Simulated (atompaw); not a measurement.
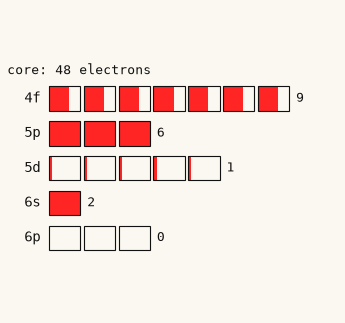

**Figure 1.** The valence shells of the reference configuration: a box for each of the 2l + 1 orbitals, shaded by the share of the shell that is filled, with the electron count at the right.

# Pseudopotential generation for Dy

Dysprosium (Dy, Z = 66), core [Kr] 4d10 5s2, reference valence 4f9 5p6 5d1 6s2 6p0, valence charge 18. Level asked for: PAW (atompaw) potential, PBE, scalar-relativistic, made with atompaw 4.2.0.5.

### The input
```
Dy 66
GGA-PBE scalarrelativistic loggrid 2001 logderivrange -4 5 226
6 6 5 4 0 0
6 1 0
5 2 1
4 3 9
0 0 0
c
c
c
c
c
v
c
c
c
v
v
c
c
v
v
3
3.00 2.30 2.15 2.80
y
1.8
n
n
y
1.35
n
y
-0.3
n
bloechl sinc
bessel
```

The lines that ask for output files, and the closing END, are left off the end of the input.

Hardware: 1 CPU thread, shared host.

Command:
```bash
atompaw < Dy.input > Dy.log
```

### Output
```
 Completed calculations for Dy (AE)

 Exchange-correlation type: GGA, Perdew-Burke-Ernzerhof

 Radial integration grid is logarithmic
 r0 =   1.0276580E-04 h =   6.7825429E-03   n =      2001 rmax =   8.0000000E+01

 Scalar relativistic calculation

 AEatom converged in  51 iterations
   nz     =  66.00
   delta  =       2.841672040683E-15

 All Electron Orbital energies:
  n  l      occupancy      energy
  1  0      2.0000000E+00 -3.9446262E+03
  2  0      2.0000000E+00 -6.5730251E+02
  3  0      2.0000000E+00 -1.4676632E+02
  4  0      2.0000000E+00 -2.9462801E+01
  5  0      2.0000000E+00 -3.8828672E+00
  6  0      2.0000000E+00 -3.1346197E-01
  2  1      6.0000000E+00 -5.8321910E+02
  3  1      6.0000000E+00 -1.2402862E+02
  4  1      6.0000000E+00 -2.1968970E+01
  5  1      6.0000000E+00 -2.0955637E+00
  6  1      0.0000000E+00 -9.7878998E-02
  3  2      1.0000000E+01 -9.4807051E+01
  4  2      1.0000000E+01 -1.1765745E+01
  5  2      1.0000000E+00 -1.6993095E-01
  4  3      9.0000000E+00 -6.7531938E-01

 Total energy
   Total                    :   -24314.18859240408347

 ---
 Completed calculations for Dy (SC)

 Exchange-correlation type: GGA, Perdew-Burke-Ernzerhof

 Radial integration grid is logarithmic
 r0 =   1.0276580E-04 h =   6.7825429E-03   n =      2001 rmax =   8.0000000E+01

 Scalar relativistic calculation

 SCatom converged in   4 iterations
   nz     =  66.00
   delta  =       1.990960525004E-15

 Valence Electron Orbital energies:
  n  l      occupancy      energy
   6  0      2.0000000E+00 -3.1346197E-01
   5  1      6.0000000E+00 -2.0955637E+00
   6  1      0.0000000E+00 -9.7878998E-02
   5  2      1.0000000E+00 -1.6993095E-01
   4  3      9.0000000E+00 -6.7531938E-01

 Total energy
   Total                    :   -24314.18859239905942
   Valence                  :     -721.60478851467451

 PAW parameters:
       lmax =            3
         rc =    3.0018924647753131
        irc =         1517
   rc_shape =    2.3041535169027183
    rc_vloc =    2.1530486446116317
    rc_core =    2.8050323718509307

iter nodes cp cpmin cpmax 999 1 -1.9213394E+00 -1.0000000E+02 -1.4594602E+00
iter nodes del 999 1 2.4789276431451790
bsolv iter cp 1000 -2.1943599946069723
iter nodes cp cpmin cpmax 1000 1 -2.1943600E+00 -1.0000000E+02 -1.4594602E+00
iter nodes del 1000 1 4.2842745877439947
terminating projector 1000
```

### Outcome

- outcome: ended with an error
- wall time: 29 s

### What went wrong

The generator stopped with the message “atompaw: terminating projector 1000”. In words: the iteration for the Blöchl projector did not settle.
